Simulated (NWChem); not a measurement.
**Single-point calculation, with input and output: GeH3O2 (part 1 of 2)**

The run: single-point calculation of GeH3O2, multiplicity 2, SMILES [O][GeH2][OH]. Method and program: CC2/cc-pVDZ-DK, UHF, DKH3 (NWChem 7.3.0).

The geometry comes from this level: PBE0-D4/def2-TZVP.

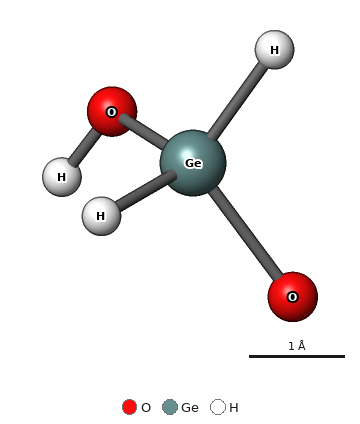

**Figure 1.** The structure (ball-and-stick view, seen at a tilt). Sticks mark near contacts.

## The input
```
start input
title "GeH3O2 energy"
memory 2200 mb
geometry autosym 0.1 nocenter noautoz
  O       -1.694000      -0.455900       0.556900
  Ge      -0.249900       0.168600      -0.295800
  O        1.186300       0.124100       0.735000
  H       -0.134800      -0.795800      -1.489800
  H       -0.447300       1.647000      -0.628900
  H        1.381600      -0.751900       1.076400
end
basis spherical
  * library cc-pVDZ-DK
end
relativistic
  douglas-kroll dk3
end
scf
  doublet
  uhf
  maxiter 60
  tol2e 1e-05
  direct
  noprint "final vectors analysis"
end
tce
  scf
  cc2
  freeze core 11
  maxiter 100
end
set lindep:tol 1e-07
task tce energy
```

Hardware: 1 thread of AMD EPYC (Zen 5), 16 GiB of memory available, shared host.

Launched with:
```bash
nwchem input.nw > input.out
```

## Log
```
Northwest Computational Chemistry Package (NWChem) 7.3.0
             --------------------------------------------------------

           Job information
           ---------------

    nwchem branch   = 7.3.0
    use scalapack   = T
    input           = input.nw
    prefix          = input.
    data base       = ./input.db
    status          = startup
    nproc           =        1

           Memory information
           ------------------

    heap     =     72089596 doubles =      550.0 Mbytes
    stack    =     72089601 doubles =      550.0 Mbytes
    global   =    144179200 doubles =     1100.0 Mbytes (distinct from heap & stack)
    total    =    288358397 doubles =     2200.0 Mbytes
    verify   = yes
    hardfail = no

           Directory information
           ---------------------

  0 permanent = .
  0 scratch   = .

                                NWChem Input Module
                                -------------------

                                   GeH3O2 energy
                                   -------------

 Scaling coordinates for geometry "geometry" by  1.889725989
 (inverse scale =  0.529177249)

 C1  symmetry detected

                             Geometry "geometry" -> ""
                             -------------------------

 Output coordinates in angstroms (scale by  1.889725989 to convert to a.u.)

  No.       Tag          Charge          X              Y              Z
 ---- ---------------- ---------- -------------- -------------- --------------
    1 O                    8.0000     0.76446170    -1.46473012     0.02055607
    2 Ge                  32.0000    -0.29289355    -0.02117981    -0.00561106
    3 O                    8.0000     0.64605293     1.47622503     0.05233362
    4 H                    1.0000    -1.03586921    -0.18641339    -1.34338399
    5 H                    1.0000    -1.15576391     0.00851539     1.25540514
    6 H                    1.0000     1.28889022     1.54896095    -0.65727314

      Atomic Mass
      -----------

      O                 15.994910
      Ge                73.921900
      H                  1.007825

 Effective nuclear repulsion energy (a.u.)     205.8280399644

            Nuclear Dipole moment (a.u.)
            ----------------------------
        X                 Y               Z
 ---------------- ---------------- ----------------
     1.9063188002     1.4839421232    -0.6456976006

            XYZ format geometry
            -------------------
     6
 geometry
 O                     0.76446170    -1.46473012     0.02055607
 Ge                   -0.29289355    -0.02117981    -0.00561106
 O                     0.64605293     1.47622503     0.05233362
 H                    -1.03586921    -0.18641339    -1.34338399
 H                    -1.15576391     0.00851539     1.25540514
 H                     1.28889022     1.54896095    -0.65727314

 ==============================================================================
                                internuclear distances
 ------------------------------------------------------------------------------
       center one      |      center two      | atomic units |  angstroms
 ------------------------------------------------------------------------------
    2 Ge               |   1 O                |     3.38178  |     1.78956
    3 O                |   2 Ge               |     3.34177  |     1.76839
    4 H                |   2 Ge               |     2.90855  |     1.53914
    5 H                |   2 Ge               |     2.88800  |     1.52826
    6 H                |   3 O                |     1.81460  |     0.96025
 ------------------------------------------------------------------------------
                         number of included internuclear distances:          5
 ==============================================================================

 ==============================================================================
                                 internuclear angles
 ------------------------------------------------------------------------------
        center 1       |       center 2       |       center 3       |  degrees
 ------------------------------------------------------------------------------
    1 O                |   2 Ge               |   3 O                |   111.64
    1 O                |   2 Ge               |   4 H                |   102.20
    1 O                |   2 Ge               |   5 H                |   109.71
    3 O                |   2 Ge               |   4 H                |   112.07
    3 O                |   2 Ge               |   5 H                |   104.85
    4 H                |   2 Ge               |   5 H                |   116.53
    2 Ge               |   3 O                |   6 H                |   113.29
 ------------------------------------------------------------------------------
                            number of included internuclear angles:          7
 ==============================================================================

 Summary of "ao basis" -> "" (spherical)
 ------------------------------------------------------------------------------
       Tag                 Description            Shells   Functions and Types
 ---------------- ------------------------------  ------  ---------------------
 *                         cc-pVDZ-DK                 on all atoms

Douglas-Kroll integrals are switched on !

Integrals for the no-pair equation with
Douglas-Kroll Hamiltonian correct to third order in the external potential
will be computed (3rd-order Douglas-Kroll).

                      Basis "ao basis" -> "ao basis" (spherical)
                      -----
  [basis functions not shown]

 Summary of "ao basis" -> "ao basis" (spherical)
 ------------------------------------------------------------------------------
       Tag                 Description            Shells   Functions and Types
 ---------------- ------------------------------  ------  ---------------------
 O                         cc-pVDZ-DK                6       14   3s2p1d
 Ge                        cc-pVDZ-DK               11       27   5s4p2d
 H                         cc-pVDZ-DK                3        5   2s1p

                                 NWChem SCF Module
                                 -----------------

                                   GeH3O2 energy

  ao basis        = "ao basis"
  functions       =    70
  atoms           =     6
  alpha electrons =    26
  beta  electrons =    25
  charge          =   0.00
  wavefunction    = UHF
  input vectors   = atomic
  output vectors  = ./input.movecs
  use symmetry    = F
  symmetry adapt  = F

 Summary of "ao basis" -> "ao basis" (spherical)
 ------------------------------------------------------------------------------
       Tag                 Description            Shells   Functions and Types
 ---------------- ------------------------------  ------  ---------------------
 O                         cc-pVDZ-DK                6       14   3s2p1d
 Ge                        cc-pVDZ-DK               11       27   5s4p2d
 H                         cc-pVDZ-DK                3        5   2s1p

 Forming initial guess at       1.0s

 Setting tolerance for linear dependence to 1.00D-07

      Superposition of Atomic Density Guess
      -------------------------------------

 Sum of atomic energies:       -2214.37055323

      Non-variational initial energy
      ------------------------------

 Total energy =   -2248.474440
 1-e energy   =   -3539.450174
 2-e energy   =    1085.147694
 HOMO         =      -0.360945
 LUMO         =       0.049715

 Starting SCF solution at       4.0s

 ----------------------------------------------
         Quadratically convergent UHF

 Convergence threshold     :          1.000E-04
 Maximum no. of iterations :           60
 Integral*density screening:          1.000E-05
 ----------------------------------------------

              iter       energy          gnorm     gmax       time
             ----- ------------------- --------- --------- --------
                 1    -2248.3331746431  1.10D+00  3.58D-01      6.7
                 2    -2248.5602714548  5.73D-01  1.07D-01     17.8
                 3    -2248.6123706270  2.35D-01  4.76D-02     23.3
                 4    -2248.6220005360  1.61D-02  3.81D-03     31.9
  ga_iter_lsolve: convergence stagnant ... aborting solve

 Disabled NR: increased maxiter to  70

                 5    -2248.6220820746  1.49D-02  3.57D-03     51.8
                 6    -2248.6221495874  7.07D-03  2.32D-03     57.3
                 7    -2248.6221750708  6.85D-03  1.30D-03     62.9
                 8    -2248.6221898143  7.11D-03  1.06D-03     68.4
                 9    -2248.6222056931  5.01D-03  1.27D-03     73.9
                10    -2248.6222161525  5.01D-03  1.15D-03     82.2
                11    -2248.6222334096  8.55D-03  1.14D-03     87.7
                12    -2248.6222797284  1.18D-02  1.86D-03     98.8
                13    -2248.6223141555  7.23D-03  9.65D-04    104.4
                14    -2248.6223209230  3.03D-03  4.34D-04    107.1
                15    -2248.6223223399  1.06D-03  1.38D-04    109.9
                16    -2248.6223226077  7.44D-04  1.04D-04    115.5
                17    -2248.6223226954  3.08D-04  4.11D-05    118.3
                18    -2248.6223227099  1.29D-04  2.97D-05    121.0
                19    -2248.6223227165  1.28D-04  2.36D-05    126.6
                20    -2248.6223227194  4.51D-05  8.25D-06    129.4

       Final UHF  results
       ------------------

         Total SCF energy =  -2248.622322719427
      One electron energy =  -3541.691915898310
      Two electron energy =   1087.241553214506
 Nuclear repulsion energy =    205.828039964377

                       Sz =      0.5000
                 Sz(Sz+1) =      0.7500
                      S^2 =      0.7567

        Time for solution =    125.4s

          Final alpha eigenvalues
          -----------------------

              1
    1 -410.8750
    2  -53.4725
    3  -46.5659
    4  -46.5656
    5  -46.5655
    6  -20.6316
    7  -20.5806
    8   -7.4490
    9   -5.2598
   10   -5.2591
   11   -5.2580
   12   -1.6567
   13   -1.6528
   14   -1.6468
   15   -1.6440
   16   -1.6435
   17   -1.3461
   18   -1.3190
   19   -0.7628
   20   -0.6610
   21   -0.6355
   22   -0.5715
   23   -0.5578
   24   -0.5097
   25   -0.5063
   26   -0.4734
   27    0.1540
   28    0.1604
   29    0.1834
   30    0.2336
   31    0.2464
   32    0.3851
   33    0.4048
   34    0.4905
   35    0.5190
   36    0.5770

          Final beta eigenvalues
          ----------------------

              1
    1 -410.8753
    2  -53.4725
    3  -46.5661
    4  -46.5657
    5  -46.5655
    6  -20.5921
    7  -20.5811
    8   -7.4494
    9   -5.2605
   10   -5.2592
   11   -5.2580
   12   -1.6558
   13   -1.6527
   14   -1.6459
   15   -1.6441
   16   -1.6430
   17   -1.3276
   18   -1.1797
   19   -0.7559
   20   -0.6445
   21   -0.5538
   22   -0.5442
   23   -0.4993
   24   -0.4768
   25   -0.4711
   26    0.0864
   27    0.1558
   28    0.1650
   29    0.1908
   30    0.2418
   31    0.2884
   32    0.3864
   33    0.4072
   34    0.4945
   35    0.5188
   36    0.5934

 center of mass
 --------------
 x =  -0.00000000 y =   0.00000000 z =   0.00000000

 moments of inertia (a.u.)
 ------------------
         269.810157985323          -0.000000000000          -0.000000000002
          -0.000000000000         108.425898615140           0.000000000000
          -0.000000000002           0.000000000000         350.414192876860
```

The NWChem run behind this (6 atoms in its input) took 2.6 min of wall time on one thread of AMD EPYC 9R45 (Zen 5). The machine was shared, so the time is rough.
